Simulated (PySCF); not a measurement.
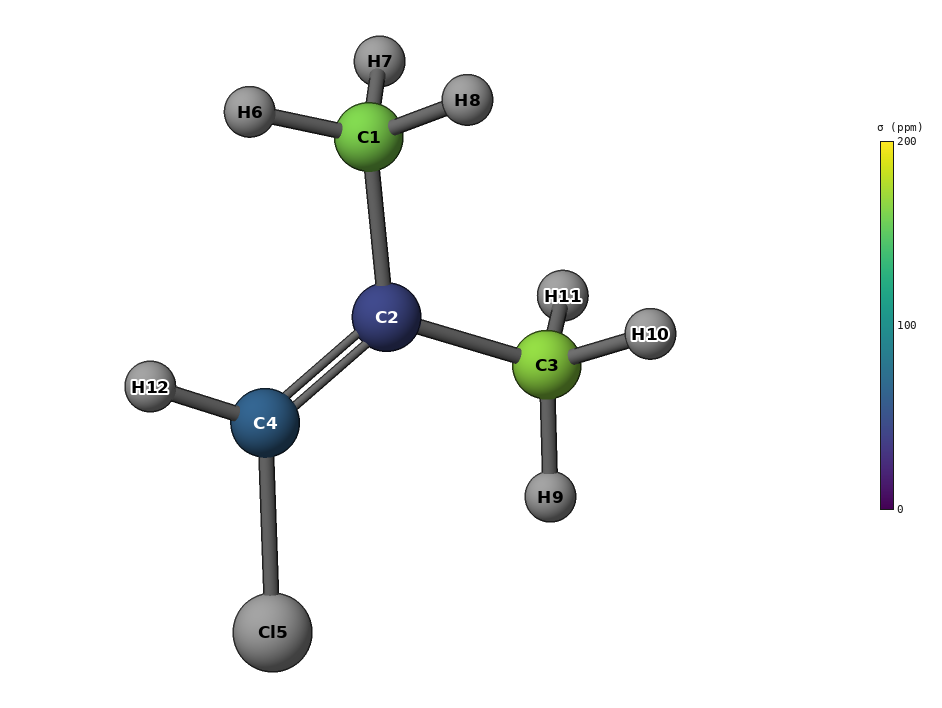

Atoms are coloured by their isotropic NMR shieldings (C only, the others grey). The computed structure is the end point of a GFN2-xTB optimisation. No frequency run is at hand to confirm it as a minimum. Level of theory: GIAO PBE0/pcSseg-1 NMR shielding, non-relativistic, gas phase (PySCF 2.14.0).

Give the isotropic NMR shieldings of the C atoms atom by atom.

```
atom  σ (ppm)
  C1    161.6
  C2     43.7
  C3    166.6
  C4     63.1
```

Time and hardware: the PBE0/pcSseg-1 NMR shielding run behind this (12 atoms in its input) took 8.3 s (wall time) on one thread (processor not recorded).
